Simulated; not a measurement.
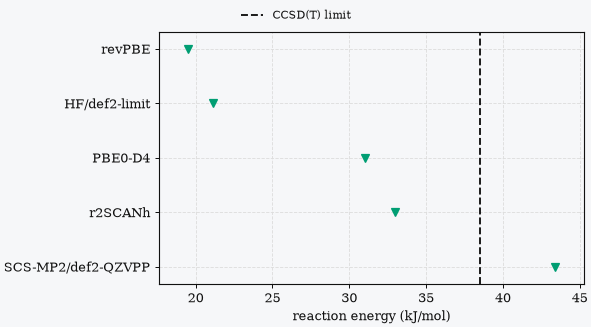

Electronic reaction energy of SiN₂H₅Cl (N[SiH](N)Cl) + CH₃ ([CH3]) [doublet] → SiN₂H₄Cl ([NH][SiH](N)Cl) [doublet] + CH₄ (C) (SMILES in brackets) at several levels (functionals in def2-TZVPP unless a basis is named), isolated molecules at PBE0-D4 triple-zeta geometries, minima by their frequencies, no zero-point or thermal terms. The line is frozen-core CCSD(T) at the basis limit (MP2 extrapolated from triple and quadruple zeta, plus CCSD(T) less MP2 in a smaller set). No dispersion term is added to revPBE and r2SCANh. The distance of SCS-MP2/def2-QZVPP to the limit includes basis error. The limit lies 4.5 kJ/mol from CCSD(T)/def2-TZVPP, so the line itself is uncertain by a part of that.

What range do the values span, the line included?

Answer. From 19.5 kJ/mol (revPBE) to 43.4 kJ/mol (SCS-MP2/def2-QZVPP).

Give the values.

Answer.
```
             level  kJ/mol  less CCSD(T) limit
            revPBE    19.5               −19.0
     HF/def2-limit    21.2               −17.3
           PBE0-D4    31.0                −7.5
           r2SCANh    33.0                −5.5
SCS-MP2/def2-QZVPP    43.4                 4.9
     CCSD(T) limit    38.5                 0.0
```
